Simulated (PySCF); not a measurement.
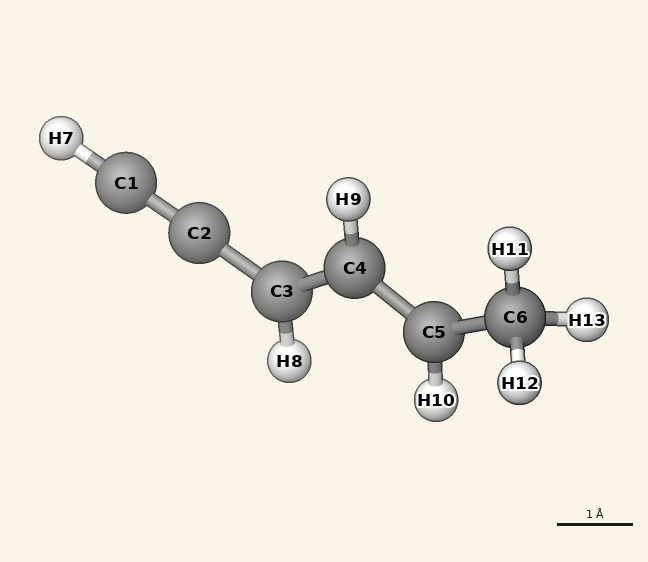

Atoms carry their numbers in the input. The species has charge +1 and is a spin singlet. Computed geometry: PBE0-D3(BJ)/def2-SVP optimisation. No frequency run is at hand to confirm it as a minimum.

Question: How are the neighbours of atom 6 arranged?

Answer: C6 has 4 neighbours (C5 at 1.46, H11 at 1.10, H12 at 1.11, H13 at 1.11 Å); the arrangement is tetrahedral.

Question: What is the geometry at C4?

Answer: C4 has 3 neighbours (C3 at 1.39, C5 at 1.38, H9 at 1.09 Å); the arrangement is trigonal planar.

Question: How are the neighbours of atom 2 arranged?

Answer: C2 has 2 neighbours (C1 at 1.22, C3 at 1.39 Å); the arrangement is linear.

Question: What is the geometry at C1?

Answer: C1 has 2 neighbours (C2 at 1.22, H7 at 1.08 Å); the arrangement is linear.

Question: What is the dihedral angle C3–C4–C5–C6?

Answer: 180° in size, that is anti.

Time and hardware: the PBE0-D3(BJ)/def2-SVP geometry optimisation behind this (13 atoms in its input) needed 27 s on one thread (processor not recorded).
